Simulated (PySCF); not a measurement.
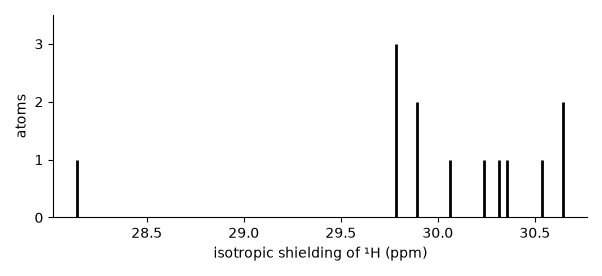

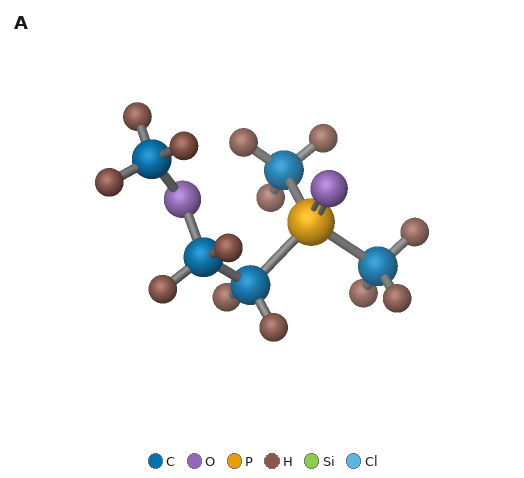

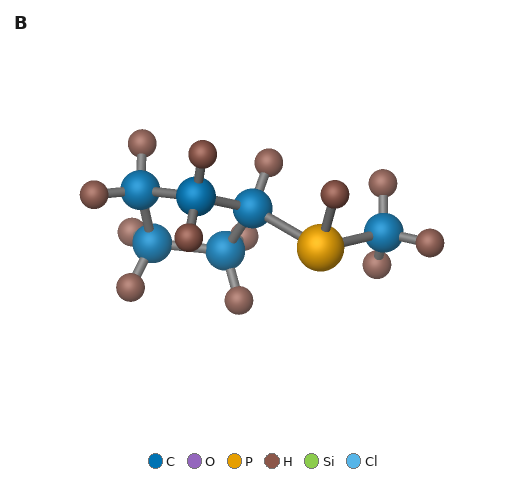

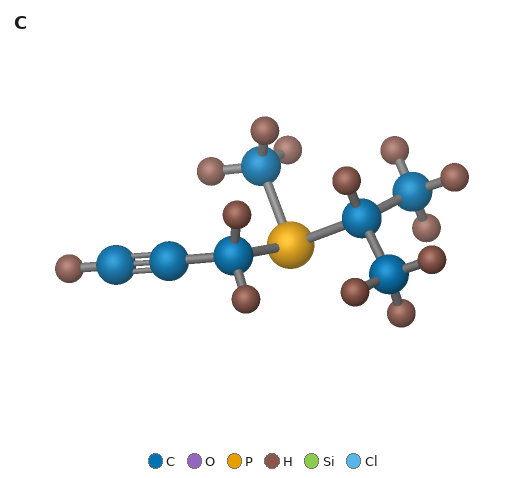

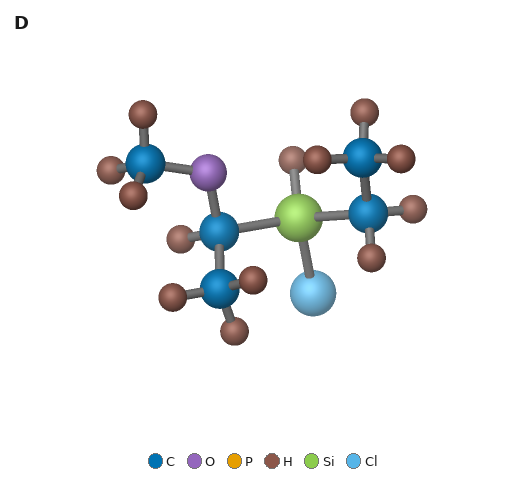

The sticks are computed shieldings of one of the molecules, for one fixed geometry (GFN2-xTB) with near-equal lines merged to their mean. Low shielding means a high chemical shift. Method: GIAO PBE0/pcSseg-1 NMR shielding, non-relativistic, gas phase (PySCF 2.14.0).

Match the spectrum to a structure.

Answer. B, `CPC1CCCC1`. Its 13 H atoms give lines at 28.14, 29.79 (3 atoms), 29.89 (2 atoms), 30.06, 30.24, 30.31, 30.36, 30.53, 30.65 (2 atoms) ppm.

The geometry is semi-empirical. Around P, Si such bond lengths and angles can be off by a tenth of an ångström or more and by several degrees, and values that hang on the shape move with them.

Timing: 4 timed runs behind this (PBE0/pcSseg-1 NMR shielding; inputs of 20 to 21 atoms) needed 19 to 42 s of wall time each, on one thread of various AMD EPYC, Arm Neoverse and Intel Xeon processors. The hosts were shared, so the times are rough.
